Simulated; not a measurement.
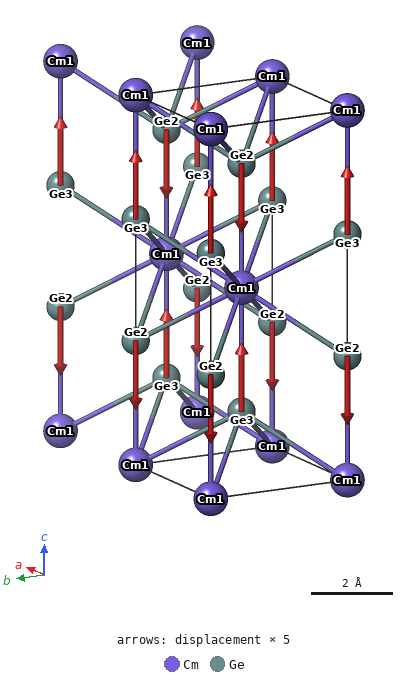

A relaxation of crystalline CmGe2 (built on the MoSi2 type) (coarse preliminary run). The starting structure is drawn; red arrows show the displacements (the part carried along by the change of the cell is left out), magnified 5 times.

The picture is a ball-and-stick view of the conventional cell (2 times the calculation's cell), repeated 2 × 1 × 1 with one cell outlined, seen from a free direction. Lengths and directions refer to the drawn axes.

These are results of DFT PBEsol, scalar-relativistic, plane waves, PAW, not measurements. Settings: plane-wave cutoff 420 eV; k-point mesh 8 × 8 × 8; occupations gaussian; smearing width 0.05 eV; collinear spin; cell relaxed at fixed volume; force threshold 0.04 eV/Å; at most 40 steps.

What did the optimiser do to the structure, and how much energy did it gain?

The energy falls by 160 meV per atom in 6 accepted moves (7 points after the start). Largest force component: 0.42 eV/Å at the start, 0.021 eV/Å at the end. The pressure goes from −6.18 to −8.18 GPa. The SCF was repeated once at an unchanged geometry on a basis and grid sized afresh for the cell, which shifted the energy by 1.3 meV per atom at most. The largest moves relative to the cell, 0.36 Å, are those of Ge2 and Ge3. Ge2 goes along −c. Cm stays in place. The drawn cell changes at constant volume: a = b 3.871 → 3.677 Å (−5.0 %), c 9.475 → 10.504 Å (+10.9 %). Near-neighbour distances that change, for instance: Cm1–Ge2 3.151 → 3.333 Å, Cm1–Ge2 (another image) 3.177 → 3.166 Å. Bond angles that change, for instance: Cm1–Ge2–Cm1 120.6° → 102.5°, Cm1–Ge2–Cm1 119.7° → 128.7°, Cm1–Ge2–Cm1 75.8° → 66.9°. The space group stays I4/mmm (No. 139). The run may lie on a higher electronic state than the lowest, so the end point isn't shown to be the ground-state structure. The run took about 4 core-minutes on a shared host.
